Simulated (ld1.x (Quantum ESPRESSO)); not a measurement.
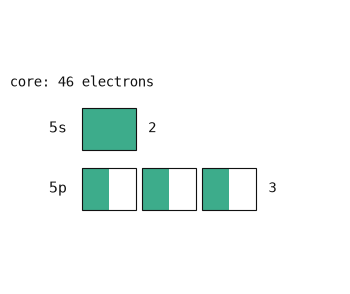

The valence shells of the reference configuration: a box for each of the 2l + 1 orbitals, shaded by the share of the shell that is filled, with the electron count at the right.

# Run report: Te, pseudopotential generation (part 1 of 2)

Tellurium (Te, Z = 52), core [Kr] 4d10, reference valence 5s2 5p3 (an ion of charge +1), valence charge 6. Computed at this level: TM potential, PBE, scalar-relativistic, made with ld1.x (Quantum ESPRESSO) 7.5.

## Key numbers

- outcome: generated, with a ghost state
- cutoffs needed: 55 Ry and 120 Ry (the cutoffs, on a coarse ladder, from which the occupation-weighted sum of valence levels, in a spherical-Bessel basis at the reference potential, stays within 10 and 1 mRy of its value at 400 Ry); ghost states and empty shells don't enter this sum
- ghost test: ghost state below the valence levels: d at -81.9 eV (spherical-Bessel basis up to 400 Ry, 20 bohr box)
- largest excitation error: +100 meV (all-electron minus pseudo) for 5s2 5p1, out of 7 test configurations
- clearest signs, in the scattering phases, of states that the all-electron atom lacks: s near −1.5 Ry, p near 1.7 Ry
- range over which the phases arctan(r u′/u) at the test radius agree within 0.05 rad (a looser test near the poles than one of phase shifts): s: up to about -1.6 Ry; p: up to about -0.3 Ry; d: between about -2.2 and 1.2 Ry
- hardware: 1 CPU thread, shared host
- wall time: 2.5 s

## Notes

The potential has a bound ghost state, so it can't be used as it stands.

## Input
```
 &input
   title='Te', zed=52., rel=1, dft='PBE', iswitch=3,
   config='[Kr] 4d10 5s2 5p3 5d-2',
   nld=3, rlderiv=1.80, eminld=-4.0, emaxld=5.0, deld=0.02
 /
 &inputp
   pseudotype=2, tm=.true., lloc=-2, rcloc=1.40,
   nlcc=.true.,
   file_pseudopw='Te.UPF', file_wfcaegen='ae.wfc', file_wfcncgen='nc.wfc', file_beta='beta', file_chi='chi'
 /
3
5S  1  0   2.00   0.00  1.50  1.50  0.0
5P  2  1   3.00   0.00  1.65  1.65  0.0
5D  3  2  -2.00   0.15  1.50  1.50  0.0
 &test
   configts(1)='5s2 5p3'
 /
```

## Input of the test run
```
 &input
   title='Te', zed=52., rel=1, dft='PBE', iswitch=2,
   config='[Kr] 4d10 5s2 5p3 5d-2'
 /
 &test
   file_pseudo='Te.UPF', nconf=8,
   configts(1)='5s2 5p3',
   configts(2)='5s2 5p4',
   configts(3)='5s2 5p2',
   configts(4)='5s2 5p1',
   configts(5)='5s0 5p6',
   configts(6)='5s1 5p4',
   configts(7)='5s2 5p3.5',
   configts(8)='5s1 5p5'
 /
```

Command:
```bash
ld1.x < Te.in > Te.out
```

## The program's output
```
     Program LD1 v.7.5
     --------------------------- All-electron run ----------------------------

     Te
     scalar relativistic calculation

     atomic number is 52.00
     dft =PBE   lsd =0 sic =0 latt =0  beta=0.20 tr2=1.0E-14
     Exchange-correlation= PBE
                           (   1   4   3   4   0   0   0)
     mesh =1245 r(mesh) =  99.36066 a.u. xmin = -7.00 dx = 0.01250
     1 Ry =  13.60569312 eV, c = 137.03599908

     n l     nl                  e(Ry)          e(Ha)          e(eV)
     1 0     1S 1( 2.00)     -2325.3839     -1162.6919    -31638.4591
     2 0     2S 1( 2.00)      -357.1633      -178.5816     -4859.4538
     2 1     2P 1( 6.00)      -320.6826      -160.3413     -4363.1094
     3 0     3S 1( 2.00)       -71.6120       -35.8060      -974.3303
     3 1     3P 1( 6.00)       -59.7547       -29.8774      -813.0047
     4 0     4S 1( 2.00)       -12.7477        -6.3738      -173.4413
     4 1     4P 1( 6.00)        -9.0740        -4.5370      -123.4586
     3 2     3D 1(10.00)       -41.8315       -20.9157      -569.1459
     4 2     4D 1(10.00)        -3.7247        -1.8623       -50.6768
     5 0     5S 1( 2.00)        -1.7230        -0.8615       -23.4427
     5 1     5P 1( 3.00)        -1.0056        -0.5028       -13.6825

     final scf error:  4.4E-15 reached in  23 iterations

     Etot =  -13588.254684 Ry,   -6794.127342 Ha, -184877.623306 eV

     Ekin =   14237.474408 Ry,    7118.737204 Ha,  193710.707636 eV
     Encl =  -32837.559561 Ry,  -16418.779781 Ha, -446777.758296 eV
     Eh   =    5362.341150 Ry,    2681.170575 Ha,   72958.368114 eV
     Exc  =    -350.510681 Ry,    -175.255340 Ha,   -4768.940760 eV

     normalization and overlap integrals

     s(1S/1S) =  1.000000  <r> =   0.0278  <r2> =    0.0010  r(max) =   0.0178
     s(2S/2S) =  1.000000  <r> =   0.1198  <r2> =    0.0169  r(max) =   0.1014
     s(2P/2P) =  1.000000  <r> =   0.1048  <r2> =    0.0134  r(max) =   0.0810
     s(3S/3S) =  1.000000  <r> =   0.3221  <r2> =    0.1186  r(max) =   0.2934
     s(3P/3P) =  1.000000  <r> =   0.3202  <r2> =    0.1189  r(max) =   0.2861
     s(4S/4S) =  1.000000  <r> =   0.7646  <r2> =    0.6607  r(max) =   0.7038
     s(4P/4P) =  1.000000  <r> =   0.8210  <r2> =    0.7686  r(max) =   0.7399
     s(3D/3D) =  1.000000  <r> =   0.2968  <r2> =    0.1043  r(max) =   0.2372
     s(4D/4D) =  1.000000  <r> =   0.9704  <r2> =    1.1066  r(max) =   0.8076
     s(5S/5S) =  1.000000  <r> =   2.0317  <r2> =    4.6626  r(max) =   1.7749
     s(5P/5P) =  1.000000  <r> =   2.4821  <r2> =    7.0276  r(max) =   2.1144

     ------------------------ End of All-electron run ------------------------

     --------------------- Generating NC pseudopotential ---------------------

      Generating local potential from pseudized AE potential:
      Matching radius rcloc =   1.4000
      Enforcing V''(0)=0 (lloc=-2)

      Local pseudo, rcloc= 1.417 Estimated cut-off energy=    15.95 Ry

      Computing core charge for nlcc:

       r > 1.51 : true rho core
       r < 1.51 : rho core = a sin(br)/r    a=   5.98  b=   1.80

      Integrated core pseudo-charge :   6.42

      Wfc   5S  rcut= 1.490  Using Troullier-Martins method

      Wfc   5P  rcut= 1.647  Using Troullier-Martins method

      Wfc   5D  rcut= 1.490  Using Troullier-Martins method

     ------------------- End of pseudopotential generation -------------------

     --------------------------- All-electron run ----------------------------

     Te
     scalar relativistic calculation

     atomic number is 52.00
     dft =PBE   lsd =0 sic =0 latt =0  beta=0.20 tr2=1.0E-14
     Exchange-correlation= PBE
                           (   1   4   3   4   0   0   0)
     mesh =1245 r(mesh) =  99.36066 a.u. xmin = -7.00 dx = 0.01250
     1 Ry =  13.60569312 eV, c = 137.03599908

     n l     nl                  e(Ry)          e(Ha)          e(eV)
     1 0     1S 1( 2.00)     -2325.3839     -1162.6919    -31638.4591
     2 0     2S 1( 2.00)      -357.1633      -178.5816     -4859.4538
     2 1     2P 1( 6.00)      -320.6826      -160.3413     -4363.1094
     3 0     3S 1( 2.00)       -71.6120       -35.8060      -974.3303
     3 1     3P 1( 6.00)       -59.7547       -29.8774      -813.0047
     4 0     4S 1( 2.00)       -12.7477        -6.3738      -173.4413
     4 1     4P 1( 6.00)        -9.0740        -4.5370      -123.4586
     3 2     3D 1(10.00)       -41.8315       -20.9157      -569.1459
     4 2     4D 1(10.00)        -3.7247        -1.8623       -50.6768
     5 0     5S 1( 2.00)        -1.7230        -0.8615       -23.4427
     5 1     5P 1( 3.00)        -1.0056        -0.5028       -13.6825

     final scf error:  4.4E-15 reached in  23 iterations

     Etot =  -13588.254684 Ry,   -6794.127342 Ha, -184877.623306 eV

     Ekin =   14237.474408 Ry,    7118.737204 Ha,  193710.707636 eV
     Encl =  -32837.559561 Ry,  -16418.779781 Ha, -446777.758296 eV
     Eh   =    5362.341150 Ry,    2681.170575 Ha,   72958.368114 eV
     Exc  =    -350.510681 Ry,    -175.255340 Ha,   -4768.940760 eV

     normalization and overlap integrals

     s(1S/1S) =  1.000000  <r> =   0.0278  <r2> =    0.0010  r(max) =   0.0178
     s(2S/2S) =  1.000000  <r> =   0.1198  <r2> =    0.0169  r(max) =   0.1014
     s(2P/2P) =  1.000000  <r> =   0.1048  <r2> =    0.0134  r(max) =   0.0810
     s(3S/3S) =  1.000000  <r> =   0.3221  <r2> =    0.1186  r(max) =   0.2934
     s(3P/3P) =  1.000000  <r> =   0.3202  <r2> =    0.1189  r(max) =   0.2861
     s(4S/4S) =  1.000000  <r> =   0.7646  <r2> =    0.6607  r(max) =   0.7038
     s(4P/4P) =  1.000000  <r> =   0.8210  <r2> =    0.7686  r(max) =   0.7399
     s(3D/3D) =  1.000000  <r> =   0.2968  <r2> =    0.1043  r(max) =   0.2372
     s(4D/4D) =  1.000000  <r> =   0.9704  <r2> =    1.1066  r(max) =   0.8076
     s(5S/5S) =  1.000000  <r> =   2.0317  <r2> =    4.6626  r(max) =   1.7749
     s(5P/5P) =  1.000000  <r> =   2.4821  <r2> =    7.0276  r(max) =   2.1144

     ------------------------ End of All-electron run ------------------------

     Computing logarithmic derivative in   1.80855
     Computing logarithmic derivative in   1.80855
     Computing the partial wave expansion
     R is outside the sphere for l=    0 j= 0.00
     R is outside the sphere for l=    1 j= 0.00
     R is outside the sphere for l=    2 j= 0.00

     ---------------------- Testing the pseudopotential ----------------------

     Te
     scalar relativistic calculation

     atomic number is 52.00   valence charge is  6.00
     dft =PBE   lsd =0 sic =0 latt =0  beta=0.20 tr2=1.0E-14
     mesh =1245 r(mesh) =  99.36066 xmin = -7.00 dx = 0.01250

     n l     nl             e AE (Ry)        e PS (Ry)    De AE-PS (Ry)
     1 0     5S   1( 2.00)       -1.72300       -1.72300       -0.00000
     2 1     5P   1( 3.00)       -1.00564       -1.00563       -0.00001

     eps = 2.0E-15  iter =  4

     Etot =  -13588.254684 Ry,   -6794.127342 Ha, -184877.623306 eV
     Etotps =   -23.166710 Ry,     -11.583355 Ha,    -315.199141 eV

     Ekin =       4.331813 Ry,       2.165906 Ha,      58.937314 eV
     Encl =     -30.074223 Ry,     -15.037111 Ha,    -409.180647 eV
     Ehrt =       9.772098 Ry,       4.886049 Ha,     132.956168 eV
     Ecxc =     -11.263166 Ry,      -5.631583 Ha,    -153.243176 eV
     (Ecc =      -7.520846 Ry,      -3.760423 Ha,    -102.326323 eV)
     Epseu=       4.066768 Ry,       2.033384 Ha,      55.331201 eV

     ---------------------- End of pseudopotential test ----------------------
```

## Output of the test run (extracts)
```
     ---------------------- Testing the pseudopotential ----------------------

     Te
     scalar relativistic calculation

     atomic number is 52.00   valence charge is  6.00
     dft =PBE   lsd =0 sic =0 latt =0  beta=0.20 tr2=1.0E-14
     mesh =1245 r(mesh) =  99.36066 xmin = -7.00 dx = 0.01250

     n l     nl             e AE (Ry)        e PS (Ry)    De AE-PS (Ry)
     1 0     5S   1( 2.00)       -1.72300       -1.72300       -0.00000
     2 1     5P   1( 3.00)       -1.00564       -1.00564       -0.00001

     eps = 6.0E-15  iter =  4

     Etot =  -13588.254684 Ry,   -6794.127342 Ha, -184877.623306 eV
     Etotps =   -23.166711 Ry,     -11.583355 Ha,    -315.199157 eV

     Ekin =       4.331812 Ry,       2.165906 Ha,      58.937299 eV
     Encl =     -30.074223 Ry,     -15.037111 Ha,    -409.180643 eV
     Ehrt =       9.772098 Ry,       4.886049 Ha,     132.956168 eV
     Ecxc =     -11.263166 Ry,      -5.631583 Ha,    -153.243176 eV
     (Ecc =      -7.520846 Ry,      -3.760423 Ha,    -102.326323 eV)
     Epseu=       4.066768 Ry,       2.033384 Ha,      55.331195 eV

     ---------------------- End of pseudopotential test ----------------------

     ---------------------- Testing the pseudopotential ----------------------

     Te
     scalar relativistic calculation

     atomic number is 52.00   valence charge is  6.00
     dft =PBE   lsd =0 sic =0 latt =0  beta=0.20 tr2=1.0E-14
     mesh =1245 r(mesh) =  99.36066 xmin = -7.00 dx = 0.01250

     n l     nl             e AE (Ry)        e PS (Ry)    De AE-PS (Ry)
     1 0     5S   1( 2.00)       -1.11044       -1.11273        0.00229
     2 1     5P   1( 4.00)       -0.43754       -0.43857        0.00102

     eps = 4.6E-15  iter = 13

     Etot =  -13588.969734 Ry,   -6794.484867 Ha, -184887.352059 eV
     Etotps =   -23.882595 Ry,     -11.941298 Ha,    -324.939264 eV
     dEtot_ae =      -0.715050 Ry
     dEtot_ps =      -0.715885 Ry,   Delta E=       0.000835 Ry

     Ekin =       4.755016 Ry,       2.377508 Ha,      64.695294 eV
     Encl =     -33.943856 Ry,     -16.971928 Ha,    -461.829693 eV
     Ehrt =      13.128490 Ry,       6.564245 Ha,     178.622208 eV
     Ecxc =     -11.775112 Ry,      -5.887556 Ha,    -160.208557 eV
     (Ecc =      -7.520846 Ry,      -3.760423 Ha,    -102.326323 eV)
     Epseu=       3.952866 Ry,       1.976433 Ha,      53.781485 eV

     ---------------------- End of pseudopotential test ----------------------

     ---------------------- Testing the pseudopotential ----------------------

     Te
     scalar relativistic calculation

     atomic number is 52.00   valence charge is  6.00
     dft =PBE   lsd =0 sic =0 latt =0  beta=0.20 tr2=1.0E-14
     mesh =1245 r(mesh) =  99.36066 xmin = -7.00 dx = 0.01250

     n l     nl             e AE (Ry)        e PS (Ry)    De AE-PS (Ry)
     1 0     5S   1( 2.00)       -2.40445       -2.39916       -0.00529  !
     2 1     5P   1( 2.00)       -1.63930       -1.63586       -0.00344

     eps = 4.8E-15  iter = 13

     Etot =  -13586.937253 Ry,   -6793.468626 Ha, -184859.698745 eV
     Etotps =   -21.850401 Ry,     -10.925201 Ha,    -297.289853 eV
     dEtot_ae =       1.317431 Ry
     dEtot_ps =       1.316310 Ry,   Delta E=       0.001121 Ry

     Ekin =       3.683200 Ry,       1.841600 Ha,      50.112484 eV
     Encl =     -25.734022 Ry,     -12.867011 Ha,    -350.129207 eV
     Ehrt =       6.678874 Ry,       3.339437 Ha,      90.870711 eV
     Ecxc =     -10.689470 Ry,      -5.344735 Ha,    -145.437651 eV
     (Ecc =      -7.520846 Ry,      -3.760423 Ha,    -102.326323 eV)
     Epseu=       4.211017 Ry,       2.105509 Ha,      57.293811 eV

     ---------------------- End of pseudopotential test ----------------------

     ---------------------- Testing the pseudopotential ----------------------

     Te
     scalar relativistic calculation

     atomic number is 52.00   valence charge is  6.00
     dft =PBE   lsd =0 sic =0 latt =0  beta=0.20 tr2=1.0E-14
     mesh =1245 r(mesh) =  99.36066 xmin = -7.00 dx = 0.01250

     n l     nl             e AE (Ry)        e PS (Ry)    De AE-PS (Ry)
     1 0     5S   1( 2.00)       -3.13782       -3.12281       -0.01501  !
     2 1     5P   1( 1.00)       -2.32305       -2.31223       -0.01082  !

     eps = 6.6E-15  iter = 22

     Etot =  -13584.960316 Ry,   -6792.480158 Ha, -184832.801151 eV
     Etotps =   -19.879672 Ry,      -9.939836 Ha,    -270.476718 eV
     dEtot_ae =       3.294368 Ry
     dEtot_ps =       3.287039 Ry,   Delta E=       0.007329 Ry

     Ekin =       2.876630 Ry,       1.438315 Ha,      39.138540 eV
     Encl =     -21.078218 Ry,     -10.539109 Ha,    -286.783760 eV
     Ehrt =       4.054773 Ry,       2.027387 Ha,      55.167998 eV
     Ecxc =     -10.091324 Ry,      -5.045662 Ha,    -137.299462 eV
     (Ecc =      -7.520846 Ry,      -3.760423 Ha,    -102.326323 eV)
     Epseu=       4.358467 Ry,       2.179234 Ha,      59.299965 eV

     ---------------------- End of pseudopotential test ----------------------
```

(Continued in part 2.)
